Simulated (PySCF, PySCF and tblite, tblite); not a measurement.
# C₆H₁₂GeO: conformers and averaged spectra, part 2 of 2

PySCF and tblite. Atoms count from 0. The steps go on from the part before.

### 6 Shieldings, conformer 3: PBE0/6-31G*

Job settings and geometry (Å):

```
{"job": {"xc": "PBE0", "basis": "6-31G*", "kind": "nmr", "pop": false}, "charge": 0, "multiplicity": 1}
O      3.557702    -0.415574     0.510475
C      2.589047    -0.487416    -0.201830
C      1.190975    -0.519545     0.266936
C      0.209906    -1.163975    -0.705367
C     -1.241574    -1.086963    -0.230209
C     -1.841493     0.317352    -0.300332
C     -1.274731     1.260998     0.758036
Ge     0.689681     1.403857     0.542725
H      2.696605    -0.480796    -1.307460
H      1.145553    -0.999814     1.247647
H      0.294933    -0.677727    -1.682321
H      0.480048    -2.216190    -0.838508
H     -1.305445    -1.456511     0.796501
H     -1.842440    -1.749973    -0.857471
H     -1.659167     0.733057    -1.295283
H     -2.924887     0.245245    -0.170289
H     -1.496748     0.871975     1.753584
H     -1.753367     2.236939     0.680032
H      1.425590     1.992568     1.712762
H      1.054665     2.203171    -0.682667
```

The program printed:

```text
coarse grid: 73344 points
cycle   1  E = -2387.0015041271  dE =  4.255e-01  |g| = 8.913e-01  |ddm| = 4.043e+00
cycle   2  E = -2386.5953210266  dE =  4.062e-01  |g| = 1.674e+00  |ddm| = 2.522e+00
cycle   3  E = -2387.1503835369  dE = -5.551e-01  |g| = 2.388e-01  |ddm| = 1.919e+00
cycle   4  E = -2387.1615816110  dE = -1.120e-02  |g| = 7.089e-02  |ddm| = 2.678e-01
cycle   5  E = -2387.1625942874  dE = -1.013e-03  |g| = 1.511e-02  |ddm| = 7.657e-02
cycle   6  E = -2387.1626489550  dE = -5.467e-05  |g| = 4.731e-03  |ddm| = 1.843e-02
cycle   7  E = -2387.1626537658  dE = -4.811e-06  |g| = 1.196e-03  |ddm| = 5.756e-03
final grid: 155960 points
cycle   8  E = -2387.1626268131  dE =  3.789e-07  |g| = 2.028e-03  |ddm| = 3.767e-03
cycle   9  E = -2387.1626245795  dE =  2.234e-06  |g| = 3.968e-03  |ddm| = 4.685e-03
cycle  10  E = -2387.1626275732  dE = -2.994e-06  |g| = 2.876e-04  |ddm| = 3.222e-03
cycle  11  E = -2387.1626275868  dE = -1.363e-08  |g| = 2.809e-05  |ddm| = 2.457e-04
cycle  12  E = -2387.1626275870  dE = -1.824e-10  |g| = 8.718e-06  |ddm| = 4.067e-05
converged SCF energy = -2387.1626275870

GIAO shielding tensors (ppm)
atom      isotropic    diamagn.    paramagn.     s11        s22        s33       span
  0 O     -252.576     392.733    -645.310   -785.182   -339.644    367.097   1152.279
  1 C        7.901     250.389    -242.488    -80.387      3.086    101.003    181.390
  2 C      151.110     245.831     -94.721    129.126    143.152    181.053     51.927
  3 C      168.186     244.670     -76.484    160.424    167.819    176.314     15.890
  4 C      167.844     243.050     -75.206    162.813    169.431    171.288      8.475
  5 C      168.469     242.877     -74.408    162.293    168.419    174.696     12.403
  6 C      180.686     242.936     -62.250    170.912    179.205    191.941     21.029
  7 Ge    1651.676    2760.261   -1108.585   1581.944   1655.184   1717.899    135.955
  8 H       22.342      27.484      -5.142     18.974     21.086     26.967      7.993
  9 H       29.933      31.457      -1.524     26.751     29.248     33.801      7.050
 10 H       30.377      31.325      -0.948     27.589     28.425     35.116      7.527
 11 H       30.053      30.105      -0.052     24.706     28.374     37.078     12.372
 12 H       31.029      30.786       0.242     28.197     29.071     35.817      7.620
 13 H       30.490      29.851       0.639     25.148     28.954     37.369     12.221
 14 H       30.717      30.366       0.352     27.536     28.773     35.843      8.307
 15 H       30.187      29.467       0.720     24.431     28.752     37.378     12.947
 16 H       31.261      29.816       1.445     27.069     29.204     37.511     10.442
 17 H       31.103      28.742       2.361     25.554     28.622     39.132     13.577
 18 H       28.243      29.735      -1.492     21.492     22.341     40.895     19.403
 19 H       28.266      30.337      -2.071     22.466     22.844     39.488     17.022
```

Wall time 74 s (1 thread of Intel Xeon at 2.50GHz, shared host); peak memory 0.78 GiB.

Key values: HOMO -6.77 eV, LUMO -0.16 eV; dipole 3.70 D.

### 7 Boltzmann average: properties at PBE0/6-31G*

Job settings and geometry (Å):

```
{"job": {"study": "conf", "smiles": "O=C[C@@H]1CCC[CH2][GeH2]1", "search": {"seed": 3880, "n_embed": 90, "ff_keep": 18, "window": 3.0, "nmax": 10, "temps": [150, 200, 250, 298.15, 400], "t_ref": 298.15, "order": 0.0005}, "level": {"nmr": {"xc": "PBE0", "basis": "6-31G*"}}, "kind": "conf"}, "charge": 0, "multiplicity": 1}
O      3.018498    -0.890759    -0.911765
C      2.544693     0.191869    -0.683182
C      1.257330     0.444180    -0.007789
C      0.784515    -0.720232     0.856076
C     -0.594202    -0.496435     1.474453
C     -1.741224    -0.587667     0.468052
C     -1.786772     0.601058    -0.489388
Ge    -0.078321     0.721733    -1.481882
H      3.052953     1.117488    -1.031896
H      1.310372     1.370766     0.569385
H      0.773481    -1.627070     0.245994
H      1.514452    -0.880499     1.655065
H     -0.619073     0.481206     1.964248
H     -0.751079    -1.255189     2.244874
H     -1.636909    -1.513651    -0.104349
H     -2.688354    -0.644217     1.012099
H     -1.939834     1.523104     0.074591
H     -2.629977     0.497003    -1.172913
H      0.139219     2.044843    -2.177034
H      0.065082    -0.366849    -2.507673
```

The program printed:

```text
conformer  sym    E(xTB)   E(DFT)   G(298.15 K)  weight  dipole/D
    1     C1      0.000    3.130    3.447   0.0025    2.451
    2     C1      0.359    0.000    0.000   0.8546    3.320
    3     C1      0.382    1.073    1.060   0.1428    3.696

mean shielding (ppm) by class
class atoms           150 K      200 K      250 K   298.15 K      400 K
  0 O  0           -239.955   -240.441   -241.028   -241.631   -242.946
  1 C  1             10.885     10.771     10.636     10.501     10.222
  2 C  2            148.218    148.328    148.455    148.578    148.815
  3 C  3             169.31    169.267    169.218    169.171    169.083
  4 C  4            167.482    167.496    167.512    167.528     167.56
  5 C  5             168.52    168.518    168.515    168.511    168.501
  6 C  6            180.742    180.741     180.74    180.742    180.755
  7 Ge 7           1644.234   1644.519   1644.857   1645.196   1645.901
  8 H  8             22.368     22.367     22.366     22.364     22.361
  9 H  9             29.967     29.965     29.964     29.963     29.962
 10 H  10            30.105     30.116     30.127     30.137     30.154
 11 H  11             30.27     30.262     30.253     30.244      30.23
 12 H  12            31.132     31.128     31.124     31.119     31.109
 13 H  13            30.495     30.495     30.496     30.497     30.501
 14 H  14            30.753     30.751     30.749     30.747     30.741
 15 H  15            30.194     30.194     30.194     30.195     30.198
 16 H  16            31.344     31.341     31.337     31.334     31.328
 17 H  17            31.039     31.042     31.044     31.047     31.053
 18 H  18            27.899     27.912     27.927     27.942      27.97
 19 H  19            28.452     28.445     28.436     28.428     28.411
```

The search (ETKDG and KDG, UFF, GFN2-xTB) embedded 90 structures, kept 12 distinct ones after the force field and 6 after xTB; 3 were carried on (window 3.0 kcal/mol at the search's own energies). Energies: PBE0/6-31G* with D3(BJ).

Conformer by conformer (298 K):

```tsv
no.	group	mirror pair	ΔE xTB	ΔE DFT	ΔG	weight (%)	μ (D)	O0–C1–C2–Ge7 (°)	A, B, C (GHz)
1	C1	no	0.00	3.13	3.45	0.3	2.45	7	1.62, 1.56, 1.09
2	C1	no	0.36	0.00	0.00	85.5	3.32	-97	1.94, 1.28, 0.85
3	C1	no	0.38	1.07	1.06	14.3	3.70	84	2.10, 1.21, 0.82
```

Energies in kcal/mol. ΔG holds xTB vibrations and rotation, symmetry numbers and mirror pairs.

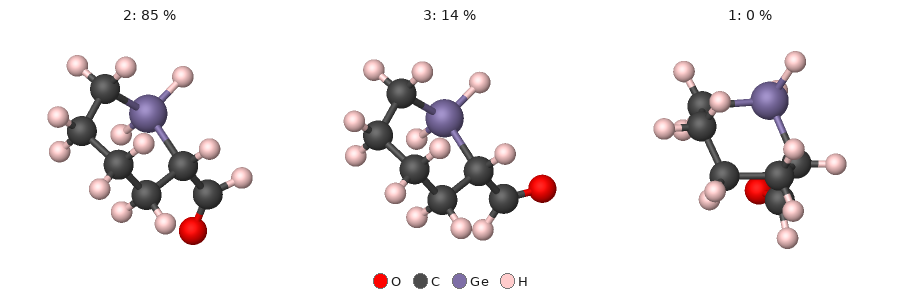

The conformers with their weights.

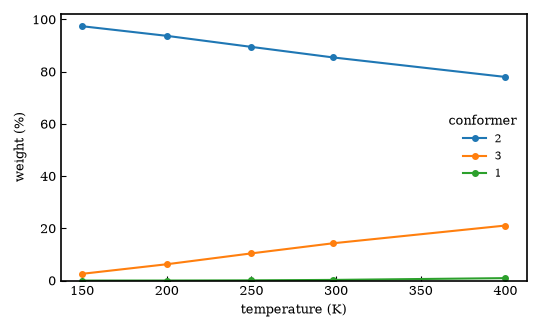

Weights against temperature.

How the weights hang on the way they are made:

```tsv
scheme	2	3	1	mean μ (D)
DFT free energy	85	14	0	3.37
DFT energy, symmetry counted	86	14	0	3.37
DFT energy alone	86	14	0	3.37
xTB energy, symmetry counted	26	25	48	3.00
xTB free energy	33	32	35	3.14
lowest conformer only	100	0	0	3.32
equal weights	33	33	33	3.16
conformers found from three starts alone	86	14	0	3.37
```

Shifts against references run at the same level (¹³C TMS 196.4, ¹⁷O H2O 326.0, ¹H TMS 32.41 ppm of shielding), by class of atoms, at 298 K:

```tsv
atoms	environment	no. 2	no. 3	no. 1	average
C1	aldehyde carbonyl carbon	185.4	188.5	195.7	185.9
C2	sp3 CH bonded to Ge, α to a carbonyl	48.2	45.3	43.1	47.8
C4	sp3 CH2 in a ring	28.9	28.5	28.0	28.9
C5	sp3 CH2 in a ring	27.9	27.9	28.9	27.9
C3	sp3 CH2 in a ring	27.0	28.2	28.4	27.2
C6	sp3 CH2 bonded to Ge	15.6	15.7	13.1	15.6
H8	hydrogen on an aldehyde carbonyl carbon	10.04	10.07	10.23	10.05
H18	hydrogen on a germanium bonded to 2 C, in a 6-membered ring	4.52	4.17	3.96	4.47
H19	hydrogen on a germanium bonded to 2 C, in a 6-membered ring	3.95	4.15	4.59	3.98
H9	hydrogen on an sp3 CH bonded to Ge, α to a carbonyl	2.44	2.48	2.26	2.45
H10	hydrogen on an sp3 CH2 in a ring	2.31	2.04	2.62	2.27
H15	hydrogen on an sp3 CH2 in a ring	2.22	2.22	1.68	2.22
H11	hydrogen on an sp3 CH2 in a ring	2.14	2.36	2.00	2.17
H13	hydrogen on an sp3 CH2 in a ring	1.92	1.92	1.22	1.91
H14	hydrogen on an sp3 CH2 in a ring	1.66	1.70	2.17	1.66
H17	hydrogen on an sp3 CH2 bonded to Ge	1.38	1.31	1.13	1.36
H12	hydrogen on an sp3 CH2 in a ring	1.28	1.38	1.68	1.29
H16	hydrogen on an sp3 CH2 bonded to Ge	1.07	1.15	1.11	1.08
O0	aldehyde oxygen	565.6	578.5	629.2	567.6
Ge7	germanium bonded to 2 C, 2 H, in a 6-membered ring	1644 (σ)	1652 (σ)	1671 (σ)	1645 (σ)
```

Effective distances for nuclear Overhauser effects, ⟨r⁻⁶⟩^(−1/6) over all pairs of two classes (Å): H10···H11 1.76; H12···H13 1.76; H14···H15 1.76; H16···H17 1.76; H11···H13 2.37; H13···H15 2.38; H8···H9 2.43; H10···H14 2.44.

### 8 Outcome

What follows sums up all 2 parts.

| quantity | value |
| --- | --- |
| conformers | 3; the first in weight is no. 2 (C1), 85 % at 298 K |
| root-mean-square dipole | 3.37 D |
| averaged ¹³C shifts (PBE0/6-31G*) | 185.9, 47.8, 28.9, 27.9, 27.2, 15.6 ppm |
| averaged ¹H shifts (PBE0/6-31G*) | 10.05, 4.47, 3.98, 2.45, 2.27, 2.22, 2.17, 1.91, 1.66, 1.36, 1.29, 1.08 ppm |

What this shows: At 298 K conformer 2 holds 85 % of the ensemble (97 % at 150 K, 78 % at 400 K). xTB puts no. 1 lowest, DFT no. 2. Among conformers over 5 %, H18 differs by 0.35 ppm, while the average moves by 0.07 ppm from 150 to 400 K. Spin-orbit coupling is left out, which matters at and beside the heavy atoms.
